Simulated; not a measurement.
# The band structure of honeycomb BAs monolayer

Honeycomb BAs monolayer; a = 3.375 Å in the plane. The bands below were calculated with the PBE functional (a plane-wave cutoff of 420 eV and 18 × 18 × 1 k-points). Zero is the top of the valence band.

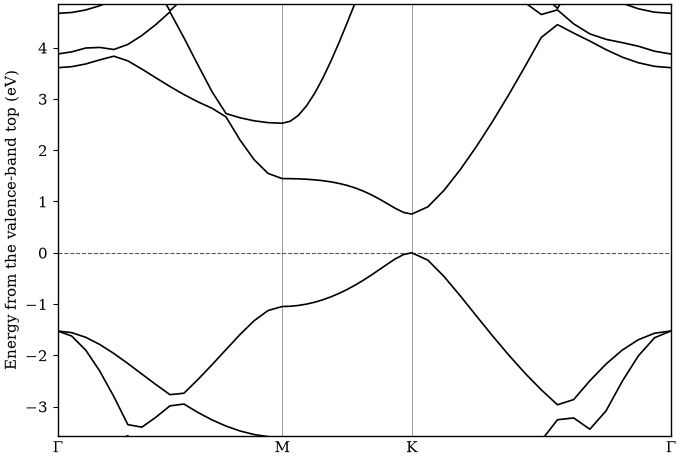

Both band edges lie at K on this path. The gap is 0.75 eV and direct on this path, to within 0.01 eV. PBE as a rule gives too small a gap, so the measured one is probably larger. Spin–orbit coupling isn't included.

The run (SCF, bands and DOS, PBE-D3(BJ), BAs, 2 atoms, k-mesh 18×18×1, cutoff 420 eV) took 5.8 s on 2 threads of Arm Neoverse V2, shared host.
